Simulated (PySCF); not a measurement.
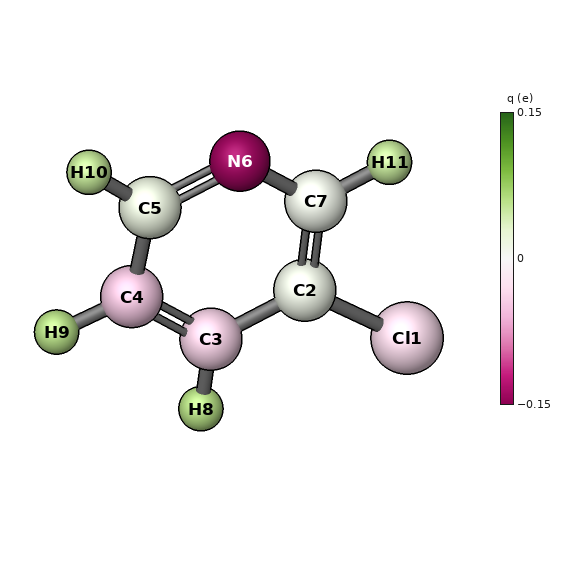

Atoms are coloured by their Hirshfeld charges. Computed geometry: PBE0-D3(BJ)/def2-SVP optimisation. No frequency run is at hand to confirm it as a minimum. Properties computed with PBE0/cc-pVDZ, gas phase (PySCF 2.14.0).

**Which atom carries the highest charge (most positive or least negative)?**

H8, H9 (0.06 e).

**And the lowest?**

N6 (−0.14 e).

List the Hirshfeld charges.

```
atom  value (e)
 Cl1      −0.03
  C2       0.01
  C3      −0.04
  C4      −0.04
  C5       0.02
  N6      −0.14
  C7       0.01
  H8       0.06
  H9       0.06
 H10       0.05
 H11       0.05
```

Cost: the PBE0/cc-pVDZ NMR shielding run behind this (11 atoms in its input) took 12 s on one thread (processor not recorded).
